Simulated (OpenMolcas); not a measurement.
**SnN2H4 (Sn(NH2)2) at MP2/ANO-RCC-VDZP (DKH2)**

What is the energy change on altering one bond length of SnN2H4 (Sn(NH2)2) at MP2/ANO-RCC-VDZP (DKH2)? 

The calculation is run with OpenMolcas 26.06.

3 further runs of the same task are left out: 3 set aside as unsound or not needed.

### Step 1. The structure to begin with

SnN2H4: 7 atoms, total charge 0, spin state singlet. SMILES: `[NH2][Sn][NH2]`. The shape comes from GFN2-xTB, which is rough for such elements, and wasn't checked as a minimum. This is one conformer, not always the lowest.

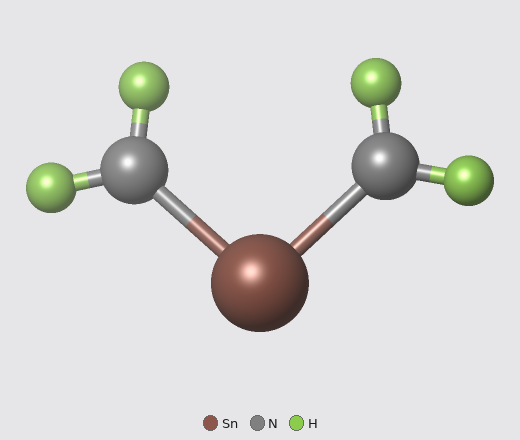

Viewed from a chosen angle; tin brown, nitrogen grey, hydrogen green.

### Step 2. A single-point energy at MP2/ANO-RCC-VDZP (DKH2)

mol.xyz

```xyz
7

Sn     0.006530     0.647270    -1.264570
N      1.498510    -0.012540    -0.035880
H      2.488560     0.042320    -0.220400
H      1.377620    -0.461000     0.860060
N     -1.497420     0.042250    -0.022460
H     -2.486630     0.156170    -0.187430
H     -1.387170    -0.414470     0.870670
```

run.input

```
* H4N2Sn MP2
&GATEWAY
COORD
mol.xyz
BASIS
ANO-RCC-VDZP
GROUP
NoSym
&SEWARD
&SCF
PRORBITALS
1 2
&MBPT2
FROZEN
20
```

Run with:

```bash
export MOLCAS_MEM=1860
pymolcas run.input > run.log
```

The log of the run:

```text
--- Start Module: gateway ---

                                              &GATEWAY

                       available to each process: 1.9 GB of memory, 1 thread

++    Symmetry information:
      ---------------------

                    Character Table for C1

                             E
                    a        1  x, y, xy, Rz, z, xz, Ry, yz, Rx, I
--

++    Basis set information:
      ----------------------

      Basis set label: SN.ANO-RCC...6S5P3D1F.

      Electronic valence basis set:
      ------------------
      Associated Effective Charge  50.000000 au
      Associated Actual Charge     50.000000 au
      Nuclear Model: Point charge

      Shell  nPrim  nBasis  Cartesian Spherical Contaminant
         s      22       6        X
         p      19       5        X
         d      13       3                 X
         f       5       1                 X

      Basis set label: N.ANO-RCC...3S2P1D.

      Electronic valence basis set:
      ------------------
      Associated Effective Charge   7.000000 au
      Associated Actual Charge      7.000000 au
      Nuclear Model: Point charge

      Shell  nPrim  nBasis  Cartesian Spherical Contaminant
         s      14       3        X
         p       9       2        X
         d       4       1                 X

      Basis set label: H.ANO-RCC...2S1P.

      Electronic valence basis set:
      ------------------
      Associated Effective Charge   1.000000 au
      Associated Actual Charge      1.000000 au
      Nuclear Model: Point charge

      Shell  nPrim  nBasis  Cartesian Spherical Contaminant
         s       8       2        X
         p       4       1        X

      Basis set label: N.ANO-RCC...3S2P1D.

      Electronic valence basis set:
      ------------------
      Associated Effective Charge   7.000000 au
      Associated Actual Charge      7.000000 au
      Nuclear Model: Point charge

      Shell  nPrim  nBasis  Cartesian Spherical Contaminant
         s      14       3        X
         p       9       2        X
         d       4       1                 X

      Basis set label: H.ANO-RCC...2S1P.

      Electronic valence basis set:
      ------------------
      Associated Effective Charge   1.000000 au
      Associated Actual Charge      1.000000 au
      Nuclear Model: Point charge

      Shell  nPrim  nBasis  Cartesian Spherical Contaminant
         s       8       2        X
         p       4       1        X
--

++    Molecular structure info:
      -------------------------

                    ************************************************
                    **** Cartesian Coordinates / bohr, angstrom ****
                    ************************************************

     Center  Label                x              y              z                     x              y              z
        1      SN1              0.012340       1.223163      -2.389691              0.006530       0.647270      -1.264570
        2      N2               2.831773      -0.023697      -0.067803              1.498510      -0.012540      -0.035880
        3      H3               4.702697       0.079973      -0.416496              2.488560       0.042320      -0.220400
        4      H4               2.603325      -0.871164       1.625278              1.377620      -0.461000       0.860060
        5      N5              -2.829714       0.079841      -0.042443             -1.497420       0.042250      -0.022460
        6      H6              -4.699050       0.295119      -0.354191             -2.486630       0.156170      -0.187430
        7      H7              -2.621371      -0.783235       1.645328             -1.387170      -0.414470       0.870670

                    ***************************************
                    *    InterNuclear Distances / bohr    *
                    ***************************************

               1 SN1           2 N2            3 H3            4 H4            5 N5            6 H6
    1 SN1      0.000000
    2 N2       3.859408        0.000000
    3 H3       5.215346        1.905961        0.000000
    4 H4       5.217220        1.907069        3.079101        0.000000
    5 N5       3.859278        5.662491        7.541692        5.762257        0.000000
    6 H6       5.215527        7.543007        9.404414        7.655271        1.907341        0.000000
    7 H7       5.219525        5.766152        7.657560        5.225474        1.907060        3.078582

               7 H7
    7 H7       0.000000

                    *******************************************
                    *    InterNuclear Distances / angstrom    *
                    *******************************************

               1 SN1           2 N2            3 H3            4 H4            5 N5            6 H6
    1 SN1      0.000000
    2 N2       2.042311        0.000000
    3 H3       2.759842        1.008591        0.000000
    4 H4       2.760834        1.009178        1.629390        0.000000
    5 N5       2.042242        2.996461        3.990892        3.049255        0.000000
    6 H6       2.759938        3.991588        4.976602        4.050995        1.009321        0.000000
    7 H7       2.762054        3.051316        4.052206        2.765202        1.009173        1.629116

               7 H7
    7 H7       0.000000

[... 71 lines left out ...]
      Nuclear repulsion energy =  248.54571219
[... 40 lines left out ...]
++ Convergence information
                                   SCF        iterations: Energy and convergence statistics
[... 18 lines left out ...]
       Convergence after  11 Iterations
[... 3 lines left out ...]
 *                                             SCF/KS-DFT Program, Final results                                             *
 *                                                       Final Results                                                       *
[... 90 lines left out ...]
      Total            charge=   -0.000000
--

++    Static properties:
      ------------------

      LoProp Charges per center

                   SN1      N2       H3       H4       N5       H6       H7
      Nuclear     50.0000   7.0000   1.0000   1.0000   7.0000   1.0000   1.0000
      Electronic -49.2400  -7.7875  -0.7920  -0.8004  -7.7874  -0.7922  -0.8004

      Total        0.7600  -0.7875   0.2080   0.1996  -0.7874   0.2078   0.1996
--

++    Natural Bond Order analysis
      ---------------------------
      Based on LoProp computed density
      -------------------------------------------------------------------------------------
      Atom A       Atom B       Bond Order | Atom A       Atom B       Bond Order
        SN1          N2             0.786  |   SN1          N5             0.785
      -------------------------------------------------------------------------------------
      NBO located      3.141 electrons involved in    2 bonds.
      NBO located      0.937 non-bonded electrons on atom SN1
      NBO located      1.003 non-bonded electrons on atom SN1
      NBO located      0.994 non-bonded electrons on atom SN1
      NBO located      0.994 non-bonded electrons on atom SN1
      NBO located      0.996 non-bonded electrons on atom SN1
      NBO located      0.998 non-bonded electrons on atom SN1
      NBO located      0.998 non-bonded electrons on atom SN1
      NBO located      0.999 non-bonded electrons on atom SN1
      NBO located      0.999 non-bonded electrons on atom SN1
      NBO located      0.999 non-bonded electrons on atom SN1
      NBO located      1.000 non-bonded electrons on atom SN1
      NBO located      1.000 non-bonded electrons on atom SN1
      NBO located      1.000 non-bonded electrons on atom SN1
      NBO located      1.000 non-bonded electrons on atom SN1
      NBO located      1.000 non-bonded electrons on atom SN1
      NBO located      1.000 non-bonded electrons on atom SN1
      NBO located      1.000 non-bonded electrons on atom SN1
      NBO located      1.000 non-bonded electrons on atom SN1
      NBO located      1.000 non-bonded electrons on atom SN1
      NBO located      1.000 non-bonded electrons on atom SN1
      NBO located      1.000 non-bonded electrons on atom SN1
      NBO located      1.000 non-bonded electrons on atom SN1
      NBO located      1.000 non-bonded electrons on atom SN1
      NBO located      0.997 non-bonded electrons on atom N2
      NBO located      0.997 non-bonded electrons on atom N5
      The remaining    7.897 electrons are to be considered as diffuse
--

++    Molecular properties:
      ---------------------

      Charge (e):
                      =   -0.0000
      Dipole Moment (debye):
      Origin of the operator (angstrom)=    0.0052    0.5090   -0.9945
                   X= -1.7657E-03               Y= -5.7818E-02               Z=  1.2032E-01           Total=  1.3351E-01
      Quadrupole Moment (debye*angstrom):
      Origin of the operator (angstrom)=    0.0052    0.5090   -0.9945
                  XX= -3.6080E+01              XY= -1.5473E-01              XZ= -7.2653E-02              YY= -3.9383E+01
                  YZ= -4.7550E-01              ZZ= -3.8640E+01
      In traceless form (debye*angstrom)
                  XX=  2.9321E+00              XY= -2.3210E-01              XZ= -1.0898E-01              YY= -2.0229E+00
                  YZ= -7.1324E-01              ZZ= -9.0922E-01
--

--- Stop Module: scf /rc=_RC_ALL_IS_WELL_ ---
--- Module scf spent 3 seconds ---

--- Start Module: mbpt2 ---

                                               &MBPT2

                       available to each process: 1.9 GB of memory, 1 thread

WARNING!
Default frozen orbitals as non valence orbitals is overwritten by user input.
Default values:  20

      Cartesian coordinates in angstrom:
      -----------------------------------------------------
      No.  Label        X            Y            Z
      -----------------------------------------------------
       1   SN1        0.00653000   0.64727000  -1.26457000
       2   N2         1.49851000  -0.01254000  -0.03588000
       3   H3         2.48856000   0.04232000  -0.22040000
       4   H4         1.37762000  -0.46100000   0.86006000
       5   N5        -1.49742000   0.04225000  -0.02246000
       6   H6        -2.48663000   0.15617000  -0.18743000
       7   H7        -1.38717000  -0.41447000   0.87067000
      -----------------------------------------------------
      Nuclear repulsion energy =  248.54571219

      Contents of RUNFILE file:
      -------------------------

      Symmetry species                           1
                                                 a
      Number of basis functions                 91
      Frozen occupied orbitals                  20
      Active occupied orbitals                  14
      Active external orbitals                  57
      Deleted external orbitals                  0

      Reference numbers of frozen occupied orbitals according to the original input sequence
      symmetry species 1                        1  2  3  4  5  6  7  8  9 10 11 12 13 14 15 16 17 18 19 20

      Energies of the active occupied orbitals

      symmetry species 1                    -1.311628     -1.311125     -1.306636     -1.301645     -1.295715
                                            -1.093009     -1.071322     -0.633480     -0.621551     -0.607787
                                            -0.500137     -0.396485     -0.361696     -0.340266

      Energies of the active external orbitals

      symmetry species 1                     0.054779      0.094173      0.094834      0.171898      0.179826
                                             0.207460      0.266559      0.425265      0.523567      0.578188
                                             0.580932      0.599377      0.674013      0.698453      0.775478
                                             0.780297      0.866104      0.877196      0.919159      0.981241
[... 7 lines of this table left out ...]
                                             3.688287      3.817542

      ********************************************************************************************************
      *                                               Results                                                *
      ********************************************************************************************************

 Conventional algorithm used...

       SCF energy                           =    -6283.8028027588 a.u.
       Second-order correlation energy      =       -0.7776578416 a.u.

       Total energy                         =    -6284.5804606004 a.u.
       Reference weight ( Cref**2 )         =        0.82136

::    Total MBPT2 energy                            -6284.5804606004

       Zeroth-order energy (E0)             =    -3678.2562589849 a.u.

       Shanks-type energy S1(E)             =    -6284.5806927714 a.u.

       Data processing and timing information:

       Section                                              time(sec)
                                                          CPU  Elapsed

      Input data processing                              0.03      0.03
      Transformation of integrals                        0.25      0.27
      MBPT2 calculations (BJAI)                          0.00      0.01
      Total MBPT2 calculations                           0.28      0.31

--- Stop Module: mbpt2 /rc=_RC_ALL_IS_WELL_ ---

.##################.
.# Happy landing! #.
.##################.

    Timing: Wall=17.42 User=16.05 System=1.37
```

Wall time 18 s (1 thread of Arm Neoverse V2, shared host); peak memory 0.54 GiB.

(Part 1 of 2 ends here.)
